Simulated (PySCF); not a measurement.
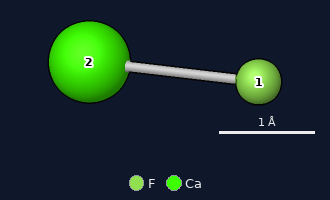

Fig. 1: The structure as given in the input (ball-and-stick view, seen at a tilt; atoms are numbered from 1 in the order of the input). Sticks mark near contacts.

## CaF: property calculation

- system: CaF, multiplicity 2, SMILES [F][Ca]
- method: HF/cc-pVDZ, UHF (PySCF 2.14.0)

The geometry comes from this level: PBE0-D4/def2-TZVP.

Input (run.py):
```python
# CaF
from pyscf import gto
from pyscf import df

molecule = gto.M(
    atom='F 0.000000 -0.000000 -0.048360; Ca -0.000000 0.000000 1.901310',
    verbose=3,
    spin=1,
    max_memory=1860,
    basis='cc-pvdz',
)

calc0 = molecule.UHF()
calc0 = calc0.density_fit(auxbasis=df.aug_etb(molecule, beta=2.0))
calc0.conv_tol = 1e-10
calc0.kernel()
if not calc0.converged:
    calc0 = calc0.newton().run(calc0.mo_coeff, calc0.mo_occ)

e_tot = calc0.e_tot
print(f'total energy: {e_tot:.8f} hartree')
calc0.analyze()
quad = calc0.quad_moment()
```

Command:
```bash
OMP_NUM_THREADS=1 python run.py
```

What the program printed:
```
WARN: HOMO -0.163986717554671 >= LUMO -0.163986717554671

converged SCF energy = -776.272357109723  <S^2> = 0.75028054  2S+1 = 2.0002805
total energy: -776.27235711 hartree
**** MO energy ****
                             alpha | beta                alpha | beta
MO #1   energy= -149.32615891995   | -149.324616982468  occ= 1 | 1
MO #2   energy= -26.1664819352417  | -26.1664947710755  occ= 1 | 1
MO #3   energy= -16.7866758470213  | -16.7841060310964  occ= 1 | 1
MO #4   energy= -13.5939070404744  | -13.5930296471643  occ= 1 | 1
MO #5   energy= -13.5939070404744  | -13.5930296471643  occ= 1 | 1
MO #6   energy= -13.5935817322905  | -13.5918068575029  occ= 1 | 1
MO #7   energy= -2.22261184976362  | -2.2151785065815   occ= 1 | 1
MO #8   energy= -1.46206476226009  | -1.46061863385481  occ= 1 | 1
MO #9   energy= -1.32299488760844  | -1.32024156781135  occ= 1 | 1
MO #10  energy= -1.32299488760842  | -1.32024156781134  occ= 1 | 1
MO #11  energy= -1.28895402791553  | -1.28363972903584  occ= 1 | 1
MO #12  energy= -0.533826516631679 | -0.532013810446915 occ= 1 | 1
MO #13  energy= -0.521194644679968 | -0.522389502013727 occ= 1 | 1
MO #14  energy= -0.521194644679959 | -0.522389502013713 occ= 1 | 1
MO #15  energy= -0.210535043546257 | 0.00444303049932415 occ= 1 | 0
MO #16  energy= 0.0138682273627686 | 0.0452024017408247 occ= 0 | 0
MO #17  energy= 0.0138682273627723 | 0.0452024017408275 occ= 0 | 0
MO #18  energy= 0.0436288799567759 | 0.0692725232601905 occ= 0 | 0
MO #19  energy= 0.0998238119286272 | 0.116877841366939  occ= 0 | 0
MO #20  energy= 0.099823811928629  | 0.116877841366939  occ= 0 | 0
MO #21  energy= 0.115353974662995  | 0.149637334953709  occ= 0 | 0
MO #22  energy= 0.136097225421796  | 0.156679130958539  occ= 0 | 0
MO #23  energy= 0.136097225421801  | 0.156679130958543  occ= 0 | 0
MO #24  energy= 0.15102973052739   | 0.173911878719371  occ= 0 | 0
MO #25  energy= 0.200002127220683  | 0.218335873764666  occ= 0 | 0
MO #26  energy= 0.200002127220691  | 0.21833587376467   occ= 0 | 0
MO #27  energy= 0.273091372175049  | 0.277495226966259  occ= 0 | 0
MO #28  energy= 0.273091372175057  | 0.277495226966268  occ= 0 | 0
MO #29  energy= 0.276686285064382  | 0.285031124990202  occ= 0 | 0
MO #30  energy= 0.28468772415867   | 0.289456211098819  occ= 0 | 0
MO #31  energy= 0.284687724158673  | 0.289456211098824  occ= 0 | 0
MO #32  energy= 0.390519408317903  | 0.397060060736102  occ= 0 | 0
MO #33  energy= 1.63761233319849   | 1.63766020171533   occ= 0 | 0
MO #34  energy= 1.6376123331985    | 1.63766020171535   occ= 0 | 0
MO #35  energy= 1.68707940917089   | 1.6879708973272    occ= 0 | 0
MO #36  energy= 2.3557776945011    | 2.35677195576405   occ= 0 | 0
MO #37  energy= 4.09568930692668   | 4.0958882946042    occ= 0 | 0
MO #38  energy= 4.0965866005428    | 4.09659414751221   occ= 0 | 0
MO #39  energy= 4.09658660054283   | 4.09659414751224   occ= 0 | 0
MO #40  energy= 4.1001547372763    | 4.09946970920083   occ= 0 | 0
MO #41  energy= 4.10015473727631   | 4.09946970920084   occ= 0 | 0

To work with the spin densities directly, `use mulliken_meta_spin()` only printing them here.

 ** Mulliken spin pop alpha/beta on meta-lowdin orthogonal AOs **
 ** Mulliken Spin Density (per atom)  **
spin density of  0 F =      0.02275
spin density of  1 Ca =      0.97725
 ** Mulliken pop alpha/beta on meta-lowdin orthogonal AOs **
 ** Mulliken atomic charges   ( Nelec_alpha | Nelec_beta ) **
charge of  0F =     -0.87322  (     4.94798      4.92524 )
charge of  1Ca =      0.87322  (    10.05202      9.07476 )
Dipole moment(X, Y, Z, Debye): -0.00000, -0.00000,  2.78257
Traceless quadrupole moment (Debye*A):
```

Results in brief:

| quantity | value |
| --- | --- |
| outcome | converged |
| total energy | −776.272357 hartree |
| basis functions | 41 |
| ⟨S²⟩ | 0.750 |
| dipole moment | 2.78 D |
| hardware | 1 thread of Arm Neoverse N1, 54 GiB of memory available, shared host |
| wall time | 1.7 s |
| peak memory | 0.12 GiB |
